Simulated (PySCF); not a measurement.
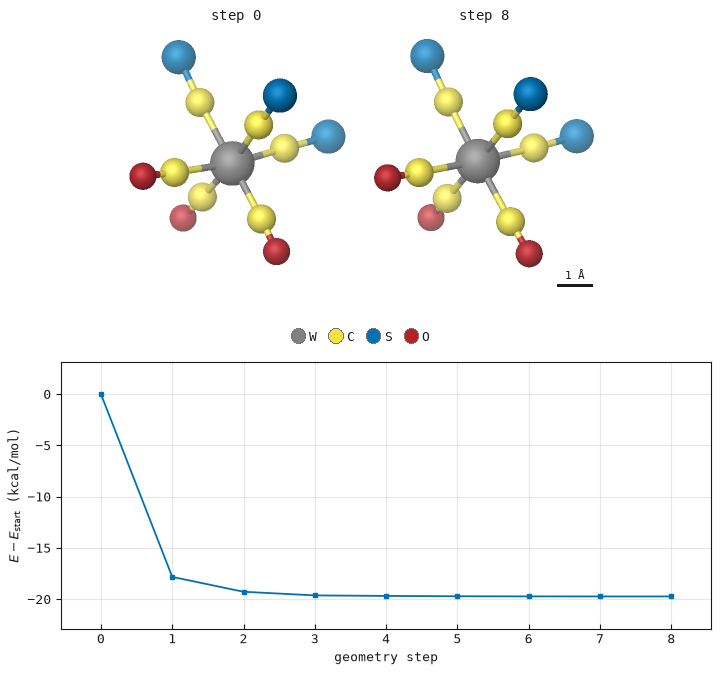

First and last geometry of a relaxation of WC6S3O3, with the history of the run. A ball-and-stick model, seen from a free direction.

The start comes from GFN2-xTB. Its atoms were then displaced at random by about 0.03 Å.

The calculation used PBE0-D3(BJ)/def2-SVP geometry optimisation, gas phase in PySCF 2.14.0, density-fitted response routines. 

Q: What do the curves and the structures tell?

A: It converged. The energy falls by 19.7 kcal/mol in 8 geometry steps. The atom that moves furthest after the best rigid fit is an O atom (0.15 Å). By element the largest moves are O 0.15 Å, C 0.13 Å, W 0.10 Å, S 0.09 Å. Among the contacts that change: C–W 1.935 → 2.114 Å, C–W 2.033 → 2.114 Å, C–W 2.102 → 2.025 Å, C–W 1.962 → 2.026 Å. Among the angles between lasting bonds that change: C–W–C 173.5° → 178.2°, C–W–C 85.6° → 89.8°, W–C–O 174.4° → 178.3°. The run took 3.9 min on 1 thread of Intel(R) Xeon(R) 6975P-C, on a shared host.
